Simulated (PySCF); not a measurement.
## C$_{2}$H$_{10}$GeO$_{3}$Si: NMR shielding calculation

System: C$_{2}$H$_{10}$GeO$_{3}$Si, SMILES CO[SiH2]OC[O][GeH3].
Method: GIAO PBE0/pcSseg-1 NMR shielding, non-relativistic, gas phase (PySCF 2.14.0).

The geometry comes from this level: GFN2-xTB. Figures and captions count atoms from 1; the log counts them from 0 in places.

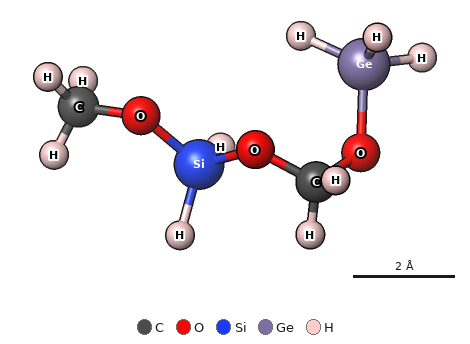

The structure as given in the input (ball-and-stick view, seen at a tilt). Sticks mark near contacts. Bond lengths as drawn: C–H 1.09 to 1.10 Å, C–O 1.38 to 1.39 Å, Ge–H 1.49 to 1.50 Å, Ge–O 1.77 Å, H–Si 1.47 Å and O–Si 1.61 to 1.62 Å.

**Input**
```
{"job": {"kind": "nmr", "xc": "PBE0", "basis": "pcSseg-1"}, "charge": 0, "multiplicity": 1}
C     -2.928151     1.278423     0.523591
O     -1.734021     0.599760     0.748504
Si    -0.988993    -0.365645    -0.301003
O      0.292088    -0.783880     0.602851
C      1.245262    -1.661380     0.134865
O      2.171846    -1.034033    -0.672213
Ge     2.755223     0.568201    -0.199349
H     -3.252386     1.720320     1.465831
H     -2.788785     2.070188    -0.215783
H     -3.700735     0.599400     0.156961
H     -0.626630     0.330193    -1.540790
H     -1.771649    -1.564006    -0.624625
H      0.785826    -2.467677    -0.452515
H      1.736791    -2.100317     1.015638
H      1.673497     1.598063    -0.287540
H      3.797621     0.740284    -1.252245
H      3.326198     0.484136     1.186834
```

The first line tells a small driver script what to run in PySCF; the rest is the geometry in Å.

Machine: 1 CPU thread, shared host.

Command:
```bash
OMP_NUM_THREADS=1 python <driver script> task.json out
```

**Output**
```
coarse grid: 64448 points
cycle   1  E = -2673.2202342096  dE =  3.516e-01  |g| = 1.369e+00  |ddm| = 3.689e+00
cycle   2  E = -2672.8679033856  dE =  3.523e-01  |g| = 1.921e+00  |ddm| = 2.138e+00
cycle   3  E = -2673.4534903857  dE = -5.856e-01  |g| = 2.138e-01  |ddm| = 1.525e+00
cycle   4  E = -2673.4603402439  dE = -6.850e-03  |g| = 7.790e-02  |ddm| = 1.659e-01
cycle   5  E = -2673.4609667154  dE = -6.265e-04  |g| = 2.097e-02  |ddm| = 5.301e-02
cycle   6  E = -2673.4610368887  dE = -7.017e-05  |g| = 6.638e-03  |ddm| = 1.630e-02
cycle   7  E = -2673.4610432310  dE = -6.342e-06  |g| = 8.010e-04  |ddm| = 4.235e-03
final grid: 134728 points
cycle   8  E = -2673.4610875837  dE =  2.373e-08  |g| = 1.017e-03  |ddm| = 1.637e-03
cycle   9  E = -2673.4610873627  dE =  2.210e-07  |g| = 1.534e-03  |ddm| = 1.650e-03
cycle  10  E = -2673.4610877576  dE = -3.950e-07  |g| = 1.185e-04  |ddm| = 1.019e-03
cycle  11  E = -2673.4610877601  dE = -2.517e-09  |g| = 2.198e-05  |ddm| = 9.013e-05
cycle  12  E = -2673.4610877602  dE = -6.548e-11  |g| = 6.959e-06  |ddm| = 1.569e-05
```

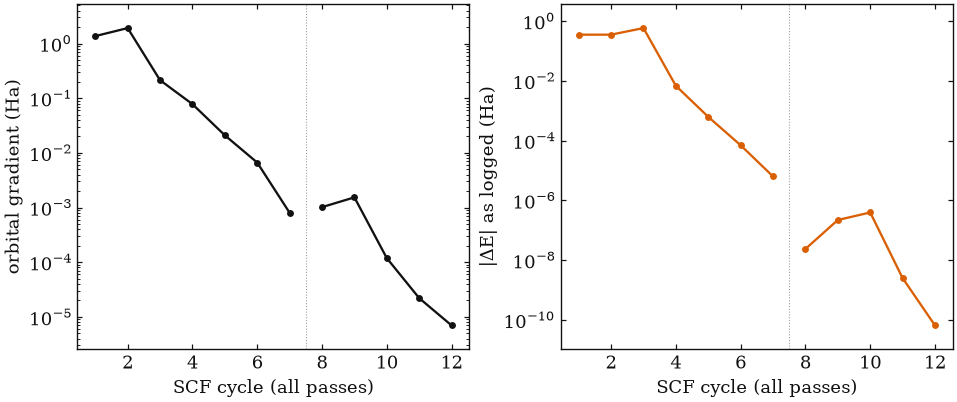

Convergence of the self-consistent field: orbital gradient and size of the energy change against the SCF cycle. The dotted line marks the change from a coarse to the final integration grid. The first 7 cycles use a coarse grid, the final grid takes over at cycle 8, and the field converges after 12 cycles in all.

```
converged SCF energy = -2673.4610877602

GIAO shielding tensors (ppm)
atom      isotropic    diamagn.    paramagn.     s11        s22        s33       span
  0 C      136.570     240.457    -103.887    109.333    114.432    185.946     76.613
  1 O      331.368     400.427     -69.059    296.712    330.390    367.002     70.290
  2 Si     374.981     883.641    -508.660    335.234    359.509    430.201     94.967
  3 O      250.041     399.964    -149.923    189.740    255.646    304.737    114.997
  4 C       98.500     239.749    -141.249     72.406     99.492    123.603     51.197
  5 O      275.681     403.719    -128.037    201.699    261.745    363.600    161.901
  6 Ge    1427.396    2756.691   -1329.295   1302.907   1361.872   1617.409    314.502
  7 H       27.674      27.115       0.558     23.340     25.442     34.239     10.899
  8 H       27.947      28.305      -0.358     23.537     25.951     34.352     10.815
  9 H       28.041      27.255       0.786     23.704     25.693     34.727     11.023
 10 H       26.715      32.782      -6.067     23.098     26.708     30.340      7.242
 11 H       26.885      31.667      -4.781     23.737     24.846     32.073      8.336
 12 H       26.383      29.411      -3.029     21.514     26.505     31.129      9.616
 13 H       26.477      28.865      -2.388     21.043     26.093     32.296     11.254
 14 H       26.838      30.912      -4.074     19.313     24.314     36.886     17.573
 15 H       27.242      28.742      -1.500     20.408     22.543     38.774     18.366
 16 H       26.942      29.095      -2.153     20.891     21.961     37.974     17.083
```

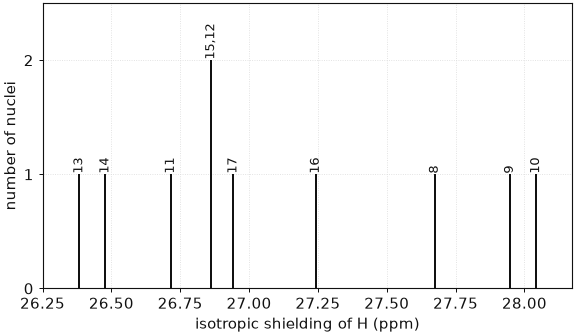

Isotropic shieldings of the hydrogen nuclei in this fixed geometry, labelled by atom number; shielding grows to the right, so chemical shift grows to the left. The least shielded is H13 (26.4 ppm), the most shielded H10 (28.0 ppm).

**Key numbers**

```tsv
quantity	value
outcome	converged
total energy	−2673.461088 hartree
HOMO	−7.87 eV
LUMO	0.48 eV
dipole moment	1.66 D
isotropic shielding, C	98.5 to 136.6 ppm
isotropic shielding, O	250.0 to 331.4 ppm
isotropic shielding, Si	375.0 ppm
isotropic shielding, Ge	1427.4 ppm
isotropic shielding, H	26.4 to 28.0 ppm
wall time	24 s
peak memory	0.95 GiB
```

**Notes**

Spin–orbit coupling is left out, which matters for the heavy atoms.

Hardware used: one thread of AMD EPYC 9R14. The machine was shared with other jobs.
